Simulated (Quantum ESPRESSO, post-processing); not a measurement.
# KMgF3 (cubic perovskite type): gap and tunnelling decay against the lattice constant, part 4 of 4

Wanted: energy, gap and decay constants of KMgF3 (cubic perovskite type) over a range of lattice constants.

Quantum ESPRESSO 7.5; plane-wave DFT, PBE, GBRV ultrasoft pseudopotentials.

So far. Step 6 (SCF with pw.x, a = 4.154 Å): The run needed 10 iterations to bring the estimated error under 1e-09 Ry.

## (10) Ground state, a = 4.403 Å

The input, a4.scf.in:

```
&control
  prefix = 'a4.scf'
  outdir = './out'
  pseudo_dir = './pseudo'
  calculation = 'scf'
  tprnfor = .true.
/
&system
  ibrav = 0
  nat = 5
  ntyp = 3
  ecutwfc = 40
  ecutrho = 200
  occupations = 'fixed'
  nbnd = 24
/
&electrons
  conv_thr = 1e-09
  mixing_beta = 0.6
  electron_maxstep = 120
/
ATOMIC_SPECIES
  K   39.0983  k_pbe_v1.4.uspp.F.UPF
  F   18.9984  f_pbe_v1.4.uspp.F.UPF
  Mg  24.3050  mg_pbe_v1.4.uspp.F.UPF
CELL_PARAMETERS angstrom
  4.40300000000000 0.00000000000000 0.00000000000000
  0.00000000000000 4.40300000000000 0.00000000000000
  0.00000000000000 0.00000000000000 4.40300000000000
ATOMIC_POSITIONS crystal
  K   0.000000000000 0.000000000000 0.000000000000
  F   0.500000000000 0.500000000000 0.000000000000
  Mg  0.500000000000 0.500000000000 0.500000000000
  F   0.500000000000 0.000000000000 0.500000000000
  F   0.000000000000 0.500000000000 0.500000000000
K_POINTS automatic
  6 6 6 0 0 0
```

Started as:

```bash
OMP_NUM_THREADS=1 mpirun -n 2 pw.x -nk 2 -in a4.scf.in > a4.scf.out
```

Output:

```text
[banner, memory and clock lines left out]
Program PWSCF v.7.5 starts
[...]
Message from routine setup:
[...]
number of electrons       =        40.00
     number of Kohn-Sham states=           24
     kinetic-energy cutoff     =      40.0000  Ry
     charge density cutoff     =     200.0000  Ry
[...]
number of k points=    20
[...]
Dense  grid:    27609 G-vectors     FFT dimensions: (  40,  40,  40)
[...]
Starting wfcs are   25 randomized atomic wfcs
[...]
estimated scf accuracy    <       0.35827557 Ry
[...]
estimated scf accuracy    <       0.14642091 Ry
[...]
estimated scf accuracy    <       0.00538870 Ry
[...]
estimated scf accuracy    <       0.00028138 Ry
[...]
estimated scf accuracy    <       0.00001550 Ry
[...]
estimated scf accuracy    <       0.00000135 Ry
[...]
estimated scf accuracy    <       0.00000002 Ry
[...]
estimated scf accuracy    <          7.7E-09 Ry
[...]
estimated scf accuracy    <          1.8E-09 Ry
[...]
highest occupied, lowest unoccupied level (ev):     0.4179    5.8140
!    total energy              =    -328.84308580 Ry
     estimated scf accuracy    <          2.3E-12 Ry
[...]
one-electron contribution =    -212.53501696 Ry
     hartree contribution      =     118.92911321 Ry
     xc contribution           =     -54.15015827 Ry
     ewald contribution        =    -181.08702379 Ry
     convergence has been achieved in  10 iterations
[...]
Total force =     0.000000     Total SCF correction =     0.000000
[...]
```

Wall time 8.7 s (2 MPI ranks of Intel Xeon 6975P-C (Granite Rapids), shared host); peak memory 0.26 GiB; 17 s of CPU time.

Read from the output:

```
free energy                          : -4474.1381 eV
valence top, on the run's zero       : 0.4179 eV
conduction bottom, on the run's zero : 5.814 eV
gap by band count                    : 5.396 eV
```

## (11) Complex band structure, a = 4.403 Å

The input, a4.cbs.in:

```
&inputcond
  outdir = './out'
  prefixl = 'a4.scf'
  band_file = 'a4.cbs'
  ikind = 0
  ewind = 4.0
  epsproj = 1e-05
  nz1 = 7
  energy0 = 9.45
  denergy = -0.35
/
3
  0.00000000 0.00000000 1.00000000
  0.50000000 0.00000000 1.00000000
  0.50000000 0.50000000 1.00000000
31
```

Started as:

```bash
OMP_NUM_THREADS=1 mpirun -n 2 pwcond.x -in a4.cbs.in > a4.cbs.out
```

Output:

```text
[banner, memory and clock lines left out]
Program PWCOND v.7.5 starts
[citation notice left out]

[...]
./out/a4.scf.save/

     IMPORTANT: XC functional enforced from input :
     Exchange-correlation= PBE
                           (   1   4   3   4   0   0   0)
     Any further DFT definition will be discarded
     Please, verify this is what you really want

     Reading collected, re-writing distributed wavefunctions

===== INPUT FILE containing the left lead =====

     GEOMETRY:

     lattice parameter (alat)  =       8.3205  a.u.
[...]
-0.0369974   0.0000000  -0.7000000
  -0.0369974   0.0000000  -0.7000000
 Left moving states:
   k1(2pi/a)   k2(2pi/a)   E-Ef (eV)
   0.0369989   0.0000000  -0.7000000
   0.0369989   0.0000000  -0.7000000

---  E-Ef =   -1.0500000  k =    0.5000000   0.5000000
---  ie =         31  ik =          3
 Nchannels of the left tip =            3
 Right moving states:
   k1(2pi/a)   k2(2pi/a)   E-Ef (eV)
  -0.2700846   0.0000000  -1.0500000
  -0.2700846   0.0000000  -1.0500000
   0.2982470  -0.0000000  -1.0500000
 Left moving states:
   k1(2pi/a)   k2(2pi/a)   E-Ef (eV)
   0.2700847   0.0000000  -1.0500000
   0.2700847   0.0000000  -1.0500000
  -0.2982468  -0.0000000  -1.0500000

[...]
```

Elapsed: 1.9 min, on 2 MPI ranks; peak memory 0.18 GiB.

Numbers from this step:

- peak of the smallest κ at the zone centre: 0.498 Å⁻¹
- peak of the smallest κ at (1/2, 0): 0.815 Å⁻¹

K across = (0, 0) in the cell's reciprocal vectors; values within 0.0025 1/Å of each other count once, columns are sorted by size at each energy, a dash where no further value was kept. Table of Im kz of the slowest decaying states by energy, zero at the highest filled level of the SCF mesh:

```csv
energy (eV),decay 1 (Å⁻¹),decay 2 (Å⁻¹),decay 3 (Å⁻¹)
-1.05,0.147,0.459,0.694
0.00,0.271,0.507,0.579
1.05,0.463,0.795,0.815
2.10,0.498,0.854,0.918
3.15,0.467,0.865,0.892
3.85,0.413,0.856,0.865
4.90,0.253,0.813,0.824
5.95,0.743,0.771,0.924
7.00,0.653,0.692,0.866
8.05,0.055,0.532,0.575
9.10,0.337,0.358,0.711
```

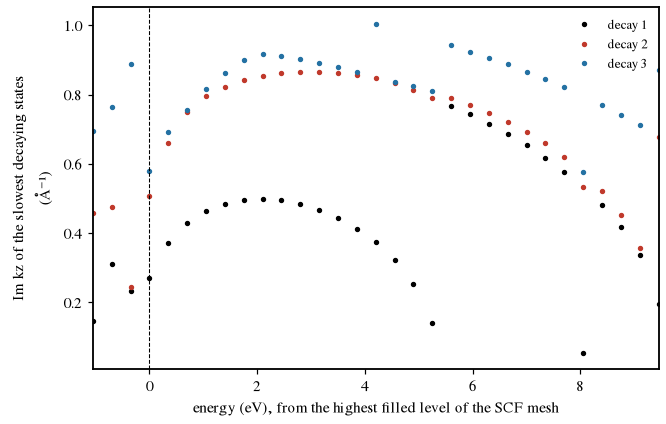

Im kz of the slowest decaying states against energy.

## (12) The series side by side

Energy, gap and decay by lattice constant:

| a (Å) | energy over the lowest (eV a cell) | gap on the mesh (eV) | slowest κ at mid-gap (1/Å) | at k across | peak of κ at the zone centre (1/Å) |
| --- | --- | --- | --- | --- | --- |
| 3.905 | 0.186 | 7.80 | 0.557 | the zone centre | 0.564 |
| 4.030 | 0.000 | 7.07 | 0.538 | the zone centre | 0.546 |
| 4.154 | 0.065 | 6.44 | 0.520 | the zone centre | 0.528 |
| 4.279 | 0.313 | 5.89 | 0.502 | the zone centre | 0.512 |
| 4.403 | 0.689 | 5.40 | 0.487 | the zone centre | 0.498 |

## (13) By hand

Through 10 Å of barrier T ∝ exp(−2κd) is exp(−20 × 0.557) = 1.5e-05 at a = 3.905 Å and exp(−20 × 0.487) = 5.9e-05 at 4.403 Å, interfaces aside.

## (14) Summary of results

- lattice constant of least energy: 4.054 Å
- at a = 3.905 Å: gap, slowest decay at mid-gap: 7.80 eV, 0.557 1/Å
- at a = 4.030 Å: gap, slowest decay at mid-gap: 7.07 eV, 0.538 1/Å
- at a = 4.154 Å: gap, slowest decay at mid-gap: 6.44 eV, 0.520 1/Å
- at a = 4.279 Å: gap, slowest decay at mid-gap: 5.89 eV, 0.502 1/Å
- at a = 4.403 Å: gap, slowest decay at mid-gap: 5.40 eV, 0.487 1/Å

In words: At a = 4.030 Å, the point nearest the energy minimum, the gap is 7.07 eV and the slowest state decays with κ = 0.538 1/Å at mid-gap (PBE, GBRV ultrasoft). A third-order Birch-Murnaghan fit puts the least energy at a = 4.054 Å. As the lattice grows from 3.90 to 4.40 Å the gap falls (7.80 to 5.40 eV) and the slowest decay at mid-gap falls (0.557 to 0.487 1/Å). Of the three points across the current, the slowest decay belongs to the zone centre throughout. In a two-band model κ at mid-gap is 0.5123 √(m* E_g/4) with m* in electron masses; the values here ask for m* of 0.61 to 0.67, while κ/E_g runs from 0.071 to 0.090 1/(Å eV). κ at mid-gap is interpolated between grid points. Where the gap is indirect this mass is a fitting number, not a band mass. The cubic structure is imposed; its stability was not tested, and many such compounds tilt or take other structures. Only three points across the current were solved, and the gap is that of the SCF mesh. A semilocal gap is too small, and so are decay constants deep inside it.

[Logs are printed without paths, hosts, clocks, repeated set-up lines and the standing remarks that a program may print on its own settings, such as how far it seeks lower states.]

[Hosts, paths, dates, database ids (printed as entryN), source tags and the programs' standing remarks are cut or masked in the printed files.]

[Maps of the electrostatic potential energy from the unnamed code leave out the sawtooth potential of an applied field or a dipole correction, so their vacuum need not be flat; planar profiles and work functions include it.]
